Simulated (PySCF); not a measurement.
**CH10FNSi3: density, localisation and related maps**

Input file:

```
{"job": {"kind": "nmr", "xc": "PBE0", "basis": "pcSseg-1"}, "charge": 0, "multiplicity": 1}
C     -2.426185     0.463574    -0.720218
Si    -1.437354    -0.928031     0.121176
Si     0.286597    -0.114019     1.407135
F     -0.235413     1.117722     2.327854
N      1.510120     0.657420     0.455704
Si     2.506341     0.015026    -0.804447
H     -2.821038     1.159850     0.015540
H     -3.266148     0.074529    -1.289705
H     -1.798887     1.031053    -1.403141
H     -0.964037    -1.851207    -0.923648
H     -2.379967    -1.707545     0.943993
H      0.886583    -0.978134     2.428162
H      1.852851     1.514969     0.861997
H      3.612219    -0.789433    -0.269930
H      1.635232    -0.824521    -1.624835
H      3.031487     1.167693    -1.537048
```

Command:

```sh
OMP_NUM_THREADS=1 python probes_run.py task.json out
```

Geometry: GFN2-xTB.

Level of theory: PBE0/pcSseg-1, SCF density, gas phase, non-relativistic in PySCF 2.14.0.

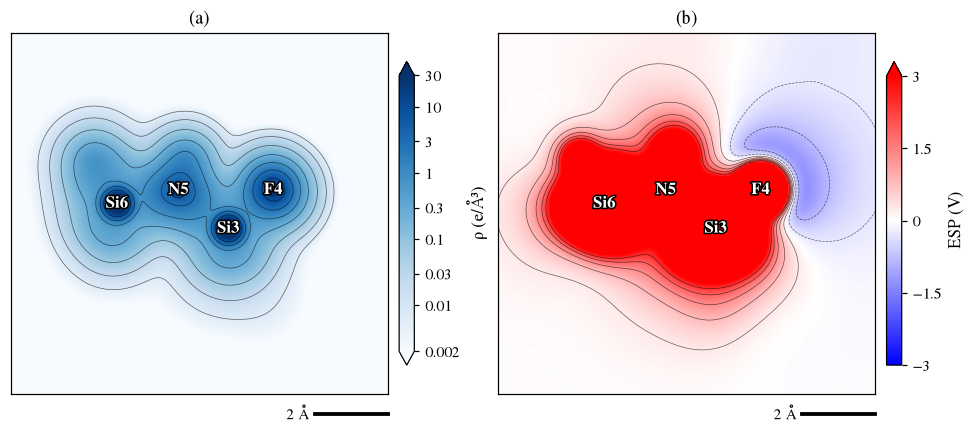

Figure 1. (a) electron density; (b) electrostatic potential on the plane of atoms F4, Si3 and N5.

Interpret the plot.

Atoms in the plane: Si, F and N. Si–F (1.62 Å): ρ at the midpoint is about 1 e/Å³. Si–N (1.73 Å): the density is about 1.1 e/Å³ at the midpoint. In this plane, outside the dense part of the molecule, the potential is most negative (−1.3 V) near F4.

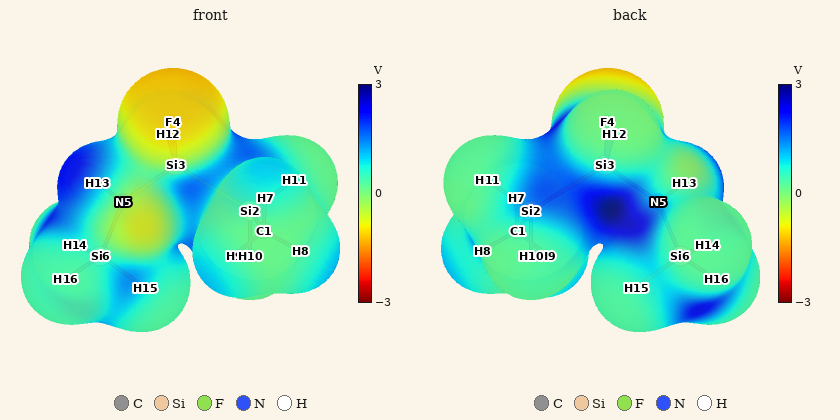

Figure 2. The electrostatic potential painted on the density surface at 0.004 e/bohr³, seen from the front and from behind; red is negative and blue positive.

Where is the surface potential most negative and most positive?

The most negative region (about −1.2 V) lies over F4, the most positive (about +2.7 V) over Si3.

How polar is the molecule by this calculation?

Its dipole moment is 1.28 D.

Timing: the PBE0/pcSseg-1 NMR shielding run behind this (16 atoms in its input) needed 54 s on one thread of Arm Neoverse N1, with a peak memory of 0.8 GiB. The host was shared with other jobs.
